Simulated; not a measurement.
# Geometry relaxation, with input and output: Ga32P31 (charge +3) (part 1 of 2)

System: Ga32P31 (defect cell, 63 atoms in the cell, total charge +3).
Method: DFT, PBEsol, PAW, plane waves.

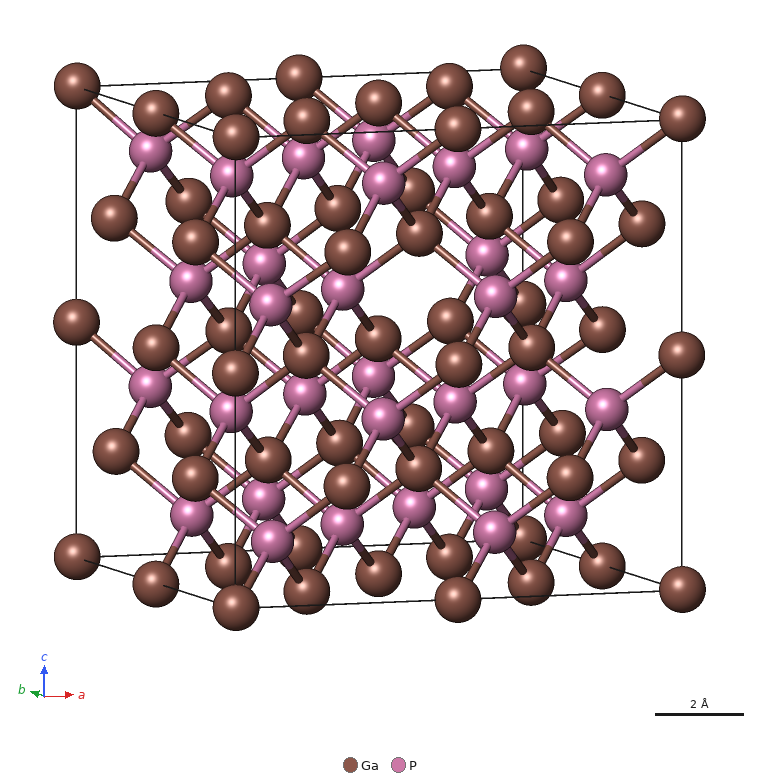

Figure 1. The input geometry (ball-and-stick view of the cell of the calculation, seen slightly off an axis). An atom can appear more than once, as a periodic image. Near neighbours in the periodic cell (some may lie outside the picture): Ga has 4 P at 2.31 to 2.41 Å; Ga has 3 P at 2.30 to 2.40 Å; P has 4 Ga at 2.30 to 2.41 Å.

The input
```yaml
crystal:
  lattice:
    - [10.876976, 0.000000, 0.000000]
    - [0.000000, 10.876976, 0.000000]
    - [0.000000, 0.000000, 10.876976]
  atoms:
    - { symbol: Ga, position: [0.001034, 0.997143, 0.002089] }
    - { symbol: Ga, position: [0.000404, 0.999372, 0.500011] }
    - { symbol: Ga, position: [0.999926, 0.498767, 0.997856] }
    - { symbol: Ga, position: [0.000466, 0.498949, 0.499917] }
    - { symbol: Ga, position: [0.498595, 0.998745, 0.999964] }
    - { symbol: Ga, position: [0.501148, 0.999984, 0.499256] }
    - { symbol: Ga, position: [0.499553, 0.500586, 0.000434] }
    - { symbol: Ga, position: [0.499593, 0.503524, 0.499396] }
    - { symbol: Ga, position: [0.249304, 0.249215, 0.999838] }
    - { symbol: Ga, position: [0.248833, 0.252064, 0.500812] }
    - { symbol: Ga, position: [0.252161, 0.750610, 0.998619] }
    - { symbol: Ga, position: [0.252002, 0.748075, 0.499496] }
    - { symbol: Ga, position: [0.752279, 0.250761, 0.999357] }
    - { symbol: Ga, position: [0.753416, 0.250192, 0.498320] }
    - { symbol: Ga, position: [0.747191, 0.750119, 0.999354] }
    - { symbol: Ga, position: [0.749003, 0.749427, 0.500690] }
    - { symbol: Ga, position: [0.250383, 0.999748, 0.250122] }
    - { symbol: Ga, position: [0.252169, 0.999758, 0.747493] }
    - { symbol: Ga, position: [0.252924, 0.502258, 0.251572] }
    - { symbol: Ga, position: [0.249999, 0.499373, 0.750322] }
    - { symbol: Ga, position: [0.751195, 0.002483, 0.248387] }
    - { symbol: Ga, position: [0.750483, 0.997847, 0.750219] }
    - { symbol: Ga, position: [0.749871, 0.497092, 0.252138] }
    - { symbol: Ga, position: [0.747798, 0.500146, 0.750393] }
    - { symbol: Ga, position: [0.000179, 0.251215, 0.249246] }
    - { symbol: Ga, position: [0.999528, 0.247816, 0.751793] }
    - { symbol: Ga, position: [0.000062, 0.749683, 0.252629] }
    - { symbol: Ga, position: [0.998029, 0.754676, 0.747522] }
    - { symbol: Ga, position: [0.500788, 0.251620, 0.250853] }
    - { symbol: Ga, position: [0.502098, 0.250645, 0.750425] }
    - { symbol: Ga, position: [0.501092, 0.750345, 0.250853] }
    - { symbol: Ga, position: [0.497600, 0.751716, 0.749619] }
    - { symbol: P, position: [0.128244, 0.125142, 0.124294] }
    - { symbol: P, position: [0.126000, 0.129274, 0.626574] }
    - { symbol: P, position: [0.124308, 0.621994, 0.126401] }
    - { symbol: P, position: [0.123694, 0.625650, 0.622674] }
    - { symbol: P, position: [0.625438, 0.123713, 0.124720] }
    - { symbol: P, position: [0.627614, 0.124040, 0.625552] }
    - { symbol: P, position: [0.624436, 0.626754, 0.123859] }
    - { symbol: P, position: [0.373751, 0.375781, 0.124301] }
    - { symbol: P, position: [0.374868, 0.376168, 0.623497] }
    - { symbol: P, position: [0.374391, 0.872601, 0.124119] }
    - { symbol: P, position: [0.376980, 0.875600, 0.623380] }
    - { symbol: P, position: [0.873753, 0.373585, 0.123924] }
    - { symbol: P, position: [0.874557, 0.375546, 0.622562] }
    - { symbol: P, position: [0.875501, 0.877819, 0.125394] }
    - { symbol: P, position: [0.876029, 0.875342, 0.622812] }
    - { symbol: P, position: [0.376666, 0.126540, 0.374598] }
    - { symbol: P, position: [0.376072, 0.121534, 0.876003] }
    - { symbol: P, position: [0.377917, 0.623052, 0.373934] }
    - { symbol: P, position: [0.376928, 0.628756, 0.875105] }
    - { symbol: P, position: [0.876791, 0.124307, 0.375612] }
    - { symbol: P, position: [0.874873, 0.125749, 0.873950] }
    - { symbol: P, position: [0.871558, 0.625646, 0.376141] }
    - { symbol: P, position: [0.875819, 0.625682, 0.874803] }
    - { symbol: P, position: [0.124098, 0.373948, 0.373181] }
    - { symbol: P, position: [0.125981, 0.375325, 0.873996] }
    - { symbol: P, position: [0.121432, 0.875191, 0.372791] }
    - { symbol: P, position: [0.123682, 0.879632, 0.872349] }
    - { symbol: P, position: [0.624761, 0.370801, 0.374765] }
    - { symbol: P, position: [0.624234, 0.374188, 0.874375] }
    - { symbol: P, position: [0.622203, 0.877149, 0.374694] }
    - { symbol: P, position: [0.622096, 0.874841, 0.876117] }
  symmetry: { detect: false }
kpoints:
  mp_grid: { grid: [1, 1, 1], shift: [0.25, 0.25, 0.25] }
hamiltonian:
  xc: pbesol
total_charge: 3
scf:
  occupations: { method: fermi_dirac, width: 0.01 }
relax:
  f_tol: 0.03
  max_steps: 80
  escape_saddle: false
  adjacent_minimum: "off"
output:
  forces: true
  eigenvalues: true
  populations: true
  charged_corrections: { epsilon: 11.1 }
```

Run on 1 × NVIDIA H100 80GB HBM3, 4 threads of AMD EPYC, 65 GiB of memory available, shared host.

Command:
```bash
dft run in.yaml --threads 4 --pin off --max-ram 61750MiB --runs-dir r --events-out ev --progress --plain --backend cuda --devices 0, --max-vram 37GiB
```

Output
```
Pseudopotentials: kind: paw
Functional definition: PBEsol
  exchange = pbesol_x
  correlation = pbesol_c
Crystal: 63 atoms, lattice volume = 1286.840 Å³
Basis set: ecut = 420 eV, 25269 PW (Γ), exchange–correlation on 150×150×150 points (8 copies of the dense FFT grid, shifted against one another)
Bands: 347, of which v1, the nominal top of the filled ones, is band 284 counted from 1 (283 counted from 0)
Symmetry: 1 space group operations
k-points: 1
Non-local potential: Ga, projectors of the file, l = 0: 2, l = 1: 2, l = 2: 3, l = 3: 1
Non-local potential: P, projectors of the file, l = 0: 2, l = 1: 2, l = 2: 2
PAW form: soft (Blöchl's): semilocal exchange-correlation on the pseudo side does not see the compensation charge
PAW frozen core: Ga, regenerated for the run's functional, and the local potential with it (the file was generated under x = pbe(κ = 0.804, μ = 0.2195149727645171), c = pbe(β = 0.06672455060314922))
PAW frozen core: P, regenerated for the run's functional, and the local potential with it (the file was generated under x = pbe(κ = 0.804, μ = 0.2195149727645171), c = pbe(β = 0.06672455060314922))
PAW one-centre angular grid: Ga, 590 points (default); XC on 64 Gauss nodes
PAW one-centre angular grid: P, 110 points (default); XC on 64 Gauss nodes
Initial density: superposition of atomic densities (neutral atoms scaled as one to the charged cell's electrons: chi_scale 0, normalization atom), corrected by the library's trained network
Initial wavefunctions: pseudopotential atomic-orbital guess
Functional: x = pbesol(κ = 0.804, μ = 0.12345679012345678), c = pbesol(β = 0.046)
SCF iter   1: F=—  HF=-142768.398734 eV  |F-HF|=—  |Δ(HF+E_count)|=         —  Δρ=1.87e-2  dr2=7.06e0  ethr=1.77e-3  ⟨swp⟩=7.0  Hψ=1431  notcnv=0
preconditioner: auto → LDOS  [insulator: Δε(μ)=0.067 eV  Ē_g=14.328 eV  σ=0.010 eV  W_gap=0.93  n_scr=256 (ndim 8)  ℏωp=24.7 eV  f_vac=0.011  D(μ)=13.65/eV (n_scr^D=56)  ε∞_Penn≈4.0  β→1.0]
SCF iter   2: F=—  HF=-142768.574489 eV  |F-HF|=—  |Δ(HF+E_count)|=   1.76e-1  Δρ=1.69e-2  dr2=3.37e0  ethr=1.24e-3  ⟨swp⟩=3.0  Hψ=699  notcnv=0  defer=55
preconditioner: auto → Kerker (q_TF=auto, 2.381 Å⁻¹)  [metal: Δε(μ)=0.008 eV  Ē_g=13.342 eV  σ=0.010 eV  W_gap=0.19  n_scr=256 (ndim 8)  ℏωp=24.7 eV  f_vac=0.006  D(μ)=96.25/eV (n_scr^D=1044)  β→0.5]
SCF iter   3: F=—  HF=-142766.672624 eV  |F-HF|=—  |Δ(HF+E_count)|=    1.90e0  Δρ=2.20e-3  dr2=1.06e-1  ethr=5.94e-4  ⟨swp⟩=3.0  Hψ=590  notcnv=0  defer=55
SCF iter   4: F=—  HF=-142766.667033 eV  |F-HF|=—  |Δ(HF+E_count)|=   5.59e-3  Δρ=1.24e-3  dr2=4.46e-2  ethr=1.87e-5  ⟨swp⟩=4.0  Hψ=650  notcnv=0  defer=55
SCF iter   5: F=—  HF=-142766.667776 eV  |F-HF|=—  |Δ(HF+E_count)|=   7.43e-4  Δρ=4.82e-4  dr2=5.50e-3  ethr=7.85e-6  ⟨swp⟩=3.0  Hψ=586  notcnv=0  defer=55
SCF iter   6: F=—  HF=-142766.664945 eV  |F-HF|=—  |Δ(HF+E_count)|=   2.83e-3  Δρ=2.09e-4  dr2=1.58e-3  ethr=9.68e-7  ⟨swp⟩=2.0  Hψ=635  notcnv=0  defer=55
SCF iter   7: F=—  HF=-142766.664706 eV  |F-HF|=—  |Δ(HF+E_count)|=   2.38e-4  Δρ=1.09e-4  dr2=5.20e-4  ethr=2.79e-7  ⟨swp⟩=2.0  Hψ=576  notcnv=0  defer=55
SCF iter   8: F=—  HF=-142766.664697 eV  |F-HF|=—  |Δ(HF+E_count)|=   9.13e-6  Δρ=3.94e-5  dr2=1.12e-4  ethr=9.16e-8  ⟨swp⟩=2.0  Hψ=572  notcnv=0  defer=55
SCF iter   9: F=-142766.664673 eV  HF=-142766.664682 eV  |F-HF|=9.62e-6  |Δ(HF+E_count)|=   1.48e-5  Δρ=1.69e-5  dr2=1.50e-5  ethr=3.96e-9  ⟨swp⟩=12.0  Hψ=1912  notcnv=0
SCF 1 converged in 9 iterations: F = -142766.664673 eV  dr2 = 1.50e-5
  greatest PAW one-centre occupation: 0.995 electrons in one spin orbital (limit 2), on the Ga atom at site 7 (counted from 0), in its partial waves of l = 2
relax step   1: F+E_penalty+E_count = -142766.66467284 eV  Δ(F+E_penalty+E_count) = +0.000e0 eV  max|allowed force component| = 7.078e-1 eV/Å  Δτ_max = 0.0000 Å  (9 SCF iters, dr2 threshold 2.25e-5 eV, accepted)
Initial density: handed on by an earlier stage of this run
Initial wavefunctions: those handed on with the density
iter 1 solved again at ethr=1.50e-5 eV; its pass at ethr=3.10e-3 eV (dr2=8.51e-2 eV) is discarded
SCF iter   1: F=—  HF=-142767.036291 eV  |F-HF|=—  |Δ(HF+E_count)|=         —  Δρ=3.35e-3  dr2=9.23e-2  ethr=1.50e-5  ⟨swp⟩=3.0  Hψ=963  notcnv=0  defer=55
preconditioner: auto → Kerker (q_TF=auto, 2.381 Å⁻¹)  [metal: Δε(μ)=0.012 eV  Ē_g=13.800 eV  σ=0.010 eV  W_gap=0.28  n_scr=256 (ndim 8)  ℏωp=24.7 eV  f_vac=0.005  D(μ)=91.96/eV (n_scr^D=1020)]
SCF iter   2: F=—  HF=-142767.024110 eV  |F-HF|=—  |Δ(HF+E_count)|=   1.22e-2  Δρ=1.80e-3  dr2=3.53e-2  ethr=1.50e-5  ⟨swp⟩=2.0  Hψ=299  notcnv=0  defer=55
SCF iter   3: F=—  HF=-142767.019696 eV  |F-HF|=—  |Δ(HF+E_count)|=   4.41e-3  Δρ=2.55e-4  dr2=2.79e-3  ethr=6.22e-6  ⟨swp⟩=3.0  Hψ=581  notcnv=0  defer=55
SCF iter   4: F=—  HF=-142767.018782 eV  |F-HF|=—  |Δ(HF+E_count)|=   9.14e-4  Δρ=1.67e-4  dr2=9.75e-4  ethr=4.92e-7  ⟨swp⟩=2.0  Hψ=574  notcnv=0  defer=55
SCF iter   5: F=—  HF=-142767.018438 eV  |F-HF|=—  |Δ(HF+E_count)|=   3.43e-4  Δρ=6.14e-5  dr2=4.06e-4  ethr=1.72e-7  ⟨swp⟩=2.0  Hψ=570  notcnv=0  defer=55
SCF iter   6: F=—  HF=-142767.018393 eV  |F-HF|=—  |Δ(HF+E_count)|=   4.52e-5  Δρ=3.81e-5  dr2=7.95e-5  ethr=7.15e-8  ⟨swp⟩=2.0  Hψ=569  notcnv=0  defer=55
SCF iter   7: F=-142767.018378 eV  HF=-142767.018383 eV  |F-HF|=5.10e-6  |Δ(HF+E_count)|=   1.03e-5  Δρ=1.59e-5  dr2=9.67e-6  ethr=5.51e-9  ⟨swp⟩=14.0  Hψ=1665  notcnv=0
SCF 2 converged in 7 iterations: F = -142767.018378 eV  dr2 = 9.67e-6
relax step   2: F+E_penalty+E_count = -142767.01837763 eV  Δ(F+E_penalty+E_count) = -3.537e-1 eV  max|allowed force component| = 2.567e-1 eV/Å  Δτ_max = 0.0578 Å  (7 SCF iters, dr2 threshold 3.13e-5 eV, accepted)
preconditioner: auto → Kerker (q_TF=auto, 2.381 Å⁻¹)  [metal: Δε(μ)=0.011 eV  Ē_g=13.788 eV  σ=0.010 eV  W_gap=0.26  n_scr=256 (ndim 8)  ℏωp=24.7 eV  f_vac=0.005  D(μ)=93.24/eV (n_scr^D=1020)]
relax step   3: F+E_penalty+E_count = -142767.08025381 eV  Δ(F+E_penalty+E_count) = -6.188e-2 eV  max|allowed force component| = 9.622e-2 eV/Å  Δτ_max = 0.0473 Å  (8 SCF iters, dr2 threshold 4.12e-6 eV, accepted)
preconditioner: auto → Kerker (q_TF=auto, 2.381 Å⁻¹)  [metal: Δε(μ)=0.010 eV  Ē_g=13.784 eV  σ=0.010 eV  W_gap=0.25  n_scr=256 (ndim 8)  ℏωp=24.7 eV  f_vac=0.005  D(μ)=93.75/eV (n_scr^D=1020)]
relax step   4: F+E_penalty+E_count = -142767.09531938 eV  Δ(F+E_penalty+E_count) = -1.507e-2 eV  max|allowed force component| = 1.342e-1 eV/Å  Δτ_max = 0.0619 Å  (8 SCF iters, dr2 threshold 1.22e-6 eV, accepted)
preconditioner: auto → Kerker (q_TF=auto, 2.381 Å⁻¹)  [metal: Δε(μ)=0.009 eV  Ē_g=13.786 eV  σ=0.010 eV  W_gap=0.21  n_scr=256 (ndim 8)  ℏωp=24.7 eV  f_vac=0.005  D(μ)=95.47/eV (n_scr^D=1044)]
relax step   5: F+E_penalty+E_count = -142767.13421313 eV  Δ(F+E_penalty+E_count) = -3.889e-2 eV  max|allowed force component| = 1.496e-1 eV/Å  Δτ_max = 0.1951 Å  (9 SCF iters, dr2 threshold 2.53e-6 eV, accepted)
preconditioner: auto → Kerker (q_TF=auto, 2.381 Å⁻¹)  [metal: Δε(μ)=0.007 eV  Ē_g=13.784 eV  σ=0.010 eV  W_gap=0.18  n_scr=256 (ndim 8)  ℏωp=24.7 eV  f_vac=0.005  D(μ)=96.68/eV (n_scr^D=1044)]
relax step   6: F+E_penalty+E_count = -142767.14260536 eV  Δ(F+E_penalty+E_count) = -8.392e-3 eV  max|allowed force component| = 1.634e-1 eV/Å  Δτ_max = 0.1909 Å  (7 SCF iters, dr2 threshold 2.24e-5 eV, accepted)
preconditioner: auto → Resta (q_TF=auto, 2.381 Å⁻¹)  ε∞=4.2  [insulator: Δε(μ)=0.230 eV  Ē_g=13.809 eV  σ=0.010 eV  W_gap=1.00  n_scr=256 (ndim 8)  ℏωp=24.7 eV  f_vac=0.007  D(μ)=0.00/eV (n_scr^D=0)  ε∞_Penn≈4.2]
preconditioner: auto → Kerker (q_TF=auto, 2.381 Å⁻¹)  [metal: Δε(μ)=0.015 eV  Ē_g=13.800 eV  σ=0.010 eV  W_gap=0.36  n_scr=256 (ndim 8)  ℏωp=24.7 eV  f_vac=0.007  D(μ)=87.10/eV (n_scr^D=924)]
relax step   7: F+E_penalty+E_count = -142767.10854103 eV  Δ(F+E_penalty+E_count) = +3.406e-2 eV  max|allowed force component| = 2.775e-1 eV/Å  Δτ_max = 0.2000 Å  (12 SCF iters, dr2 threshold 2.67e-5 eV, rejected (line search))
preconditioner: auto → Kerker (q_TF=auto, 2.381 Å⁻¹)  [metal: Δε(μ)=0.009 eV  Ē_g=13.796 eV  σ=0.010 eV  W_gap=0.23  n_scr=256 (ndim 8)  ℏωp=24.7 eV  f_vac=0.006  D(μ)=94.57/eV (n_scr^D=1020)]
relax step   8: F+E_penalty+E_count = -142767.13555714 eV  Δ(F+E_penalty+E_count) = +7.048e-3 eV  max|allowed force component| = 1.019e-1 eV/Å  Δτ_max = 0.0978 Å  (13 SCF iters, rejected (line search))
preconditioner: auto → Kerker (q_TF=auto, 2.381 Å⁻¹)  [metal: Δε(μ)=0.009 eV  Ē_g=13.786 eV  σ=0.010 eV  W_gap=0.22  n_scr=256 (ndim 8)  ℏωp=24.7 eV  f_vac=0.005  D(μ)=95.25/eV (n_scr^D=1044)]
relax step   9: F+E_penalty+E_count = -142767.15494388 eV  Δ(F+E_penalty+E_count) = -1.234e-2 eV  max|allowed force component| = 3.795e-2 eV/Å  Δτ_max = 0.0476 Å  (10 SCF iters, accepted)
preconditioner: auto → Kerker (q_TF=auto, 2.381 Å⁻¹)  [metal: Δε(μ)=0.005 eV  Ē_g=13.781 eV  σ=0.010 eV  W_gap=0.13  n_scr=256 (ndim 8)  ℏωp=24.7 eV  f_vac=0.005  D(μ)=98.19/eV (n_scr^D=1140)]
relax step  10: F+E_penalty+E_count = -142767.14767827 eV  Δ(F+E_penalty+E_count) = +7.266e-3 eV  max|allowed force component| = 9.484e-2 eV/Å  Δτ_max = 0.0587 Å  (10 SCF iters, rejected (line search))
preconditioner: auto → Kerker (q_TF=auto, 2.381 Å⁻¹)  [metal: Δε(μ)=0.012 eV  Ē_g=13.786 eV  σ=0.010 eV  W_gap=0.29  n_scr=256 (ndim 8)  ℏωp=24.7 eV  f_vac=0.005  D(μ)=91.43/eV (n_scr^D=1020)]
SCF iter   3: F=—  HF=-142767.151671 eV  |F-HF|=—  |Δ(HF+E_count)|=   5.41e-4  Δρ=1.24e-4  dr2=4.30e-4  ethr=1.37e-6  ⟨swp⟩=3.0  Hψ=580  notcnv=0  defer=55
SCF iter   4: F=—  HF=-142767.150944 eV  |F-HF|=—  |Δ(HF+E_count)|=   7.27e-4  Δρ=6.82e-5  dr2=1.42e-4  ethr=7.58e-8  ⟨swp⟩=2.0  Hψ=571  notcnv=0  defer=55
SCF iter   5: F=—  HF=-142767.150964 eV  |F-HF|=—  |Δ(HF+E_count)|=   2.05e-5  Δρ=3.51e-5  dr2=4.71e-5  ethr=2.50e-8  ⟨swp⟩=2.0  Hψ=571  notcnv=0  defer=55
SCF iter   6: F=—  HF=-142767.151615 eV  |F-HF|=—  |Δ(HF+E_count)|=   6.51e-4  Δρ=1.60e-5  dr2=1.74e-5  ethr=8.29e-9  ⟨swp⟩=2.0  Hψ=572  notcnv=0  defer=55
SCF iter   7: F=—  HF=-142767.151614 eV  |F-HF|=—  |Δ(HF+E_count)|=   1.46e-6  Δρ=7.18e-6  dr2=2.10e-6  ethr=3.07e-9  ⟨swp⟩=2.0  Hψ=563  notcnv=0  defer=55
SCF iter   8: F=—  HF=-142767.151614 eV  |F-HF|=—  |Δ(HF+E_count)|=   1.09e-7  Δρ=2.69e-6  dr2=3.16e-7  ethr=3.69e-10  ⟨swp⟩=2.0  Hψ=577  notcnv=0  defer=55
SCF iter   9: F=—  HF=-142767.151614 eV  |F-HF|=—  |Δ(HF+E_count)|=   3.10e-8  Δρ=2.45e-6  dr2=1.18e-7  ethr=1.76e-11  ⟨swp⟩=13.0  Hψ=1779  notcnv=0
SCF iter  10: F=-142767.151614 eV  HF=-142767.151614 eV  |F-HF|=2.16e-8  |Δ(HF+E_count)|=   6.55e-8  Δρ=8.24e-7  dr2=3.43e-8  ethr=1.76e-11  ⟨swp⟩=4.0  Hψ=1204  notcnv=0
SCF 11 converged in 10 iterations: F = -142767.151614 eV  dr2 = 3.43e-8
relax step  11: F+E_penalty+E_count = -142767.15161352 eV  Δ(F+E_penalty+E_count) = +3.330e-3 eV  max|allowed force component| = 4.538e-2 eV/Å  Δτ_max = 0.0284 Å  (10 SCF iters, rejected (line search))
SCF iter   1: F=—  HF=-142767.157962 eV  |F-HF|=—  |Δ(HF+E_count)|=         —  Δρ=1.27e-3  dr2=8.40e-3  ethr=1.69e-5  ⟨swp⟩=4.0  Hψ=925  notcnv=0  defer=55
preconditioner: auto → Kerker (q_TF=auto, 2.381 Å⁻¹)  [metal: Δε(μ)=0.008 eV  Ē_g=13.782 eV  σ=0.010 eV  W_gap=0.19  n_scr=256 (ndim 8)  ℏωp=24.7 eV  f_vac=0.005  D(μ)=96.44/eV (n_scr^D=1044)]
SCF iter   2: F=—  HF=-142767.156356 eV  |F-HF|=—  |Δ(HF+E_count)|=   1.61e-3  Δρ=6.54e-4  dr2=2.59e-3  ethr=1.48e-6  ⟨swp⟩=2.0  Hψ=683  notcnv=0  defer=55
SCF iter   3: F=—  HF=-142767.156549 eV  |F-HF|=—  |Δ(HF+E_count)|=   1.92e-4  Δρ=7.01e-5  dr2=1.33e-4  ethr=4.57e-7  ⟨swp⟩=2.0  Hψ=580  notcnv=0  defer=55
SCF iter   4: F=—  HF=-142767.155961 eV  |F-HF|=—  |Δ(HF+E_count)|=   5.87e-4  Δρ=4.55e-5  dr2=4.08e-5  ethr=2.34e-8  ⟨swp⟩=2.0  Hψ=577  notcnv=0  defer=55
SCF iter   5: F=—  HF=-142767.156635 eV  |F-HF|=—  |Δ(HF+E_count)|=   6.74e-4  Δρ=1.40e-5  dr2=1.46e-5  ethr=7.19e-9  ⟨swp⟩=2.0  Hψ=576  notcnv=0  defer=55
SCF iter   6: F=—  HF=-142767.156634 eV  |F-HF|=—  |Δ(HF+E_count)|=   1.32e-6  Δρ=8.87e-6  dr2=4.47e-6  ethr=2.58e-9  ⟨swp⟩=2.0  Hψ=572  notcnv=0  defer=55
SCF iter   7: F=—  HF=-142767.156633 eV  |F-HF|=—  |Δ(HF+E_count)|=   5.98e-7  Δρ=3.39e-6  dr2=5.62e-7  ethr=7.86e-10  ⟨swp⟩=2.0  Hψ=386  notcnv=0  defer=55
SCF iter   8: F=-142767.156633 eV  HF=-142767.156633 eV  |F-HF|=7.79e-8  |Δ(HF+E_count)|=   1.25e-8  Δρ=1.54e-6  dr2=9.91e-8  ethr=1.76e-11  ⟨swp⟩=10.0  Hψ=1993  notcnv=0
SCF 12 converged in 8 iterations: F = -142767.156633 eV  dr2 = 9.91e-8
relax step  12: F+E_penalty+E_count = -142767.15663337 eV  Δ(F+E_penalty+E_count) = -1.689e-3 eV  max|allowed force component| = 1.198e-2 eV/Å  Δτ_max = 0.0142 Å  (8 SCF iters, accepted)
```

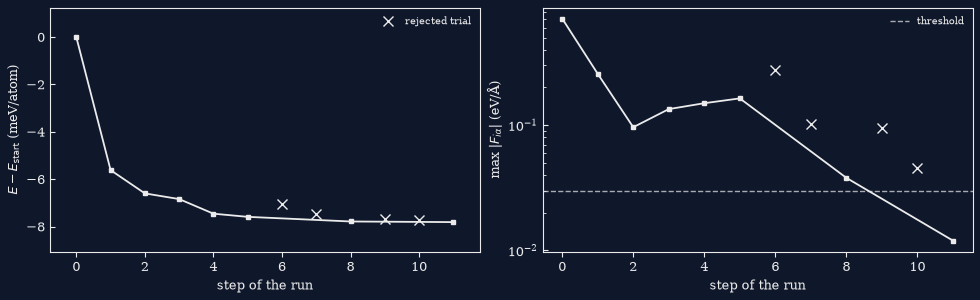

Figure 2. Progress of the relaxation, step by step (the first geometry is step 0 here and step 1 in the log).

Timing: the PBEsol relaxation behind this (63 atoms in its input) needed 25 s on one NVIDIA H100 GPU, with 4 threads of AMD EPYC 7R13. The machine was shared with other jobs. The program was a development build.
